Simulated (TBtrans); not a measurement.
# Eigenchannels: three W atoms in a Li chain

The transmission of three W atoms in a Li chain is taken apart here into eigenchannels, independent ways through the junction (PBE in SIESTA and TBtrans, DZP basis). They are numbered by size at each energy, so that one number can stand for different waves at different energies. Spin–orbit coupling is left out. Both spins are treated alike.

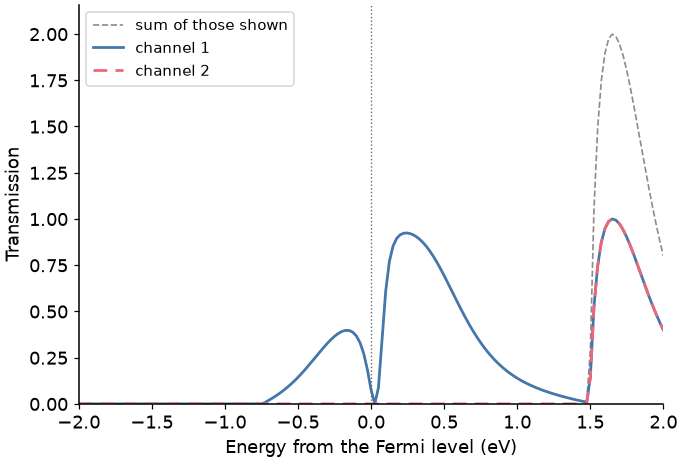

At the Fermi level channel 1, channel 2 and channel 3 pass 0.08, 0.00 and 0.00 of an electron wave for each spin; at low temperature practically all the current takes one of them. In this window channel 2 passes more than a tenth only from 1.50 eV on. The leads are straight, evenly spaced chains, which a free chain of such atoms needn't be.

Values given without a source come from calculations.

Measured cost: 0.68 s on 4 MPI ranks of Arm Neoverse V2, shared host (TBtrans, transmission, PBE, Li10W3, 13 atoms, k-mesh 1×1×2, basis DZP, transverse mesh 1×1). The earlier runs whose files it reads are not counted.
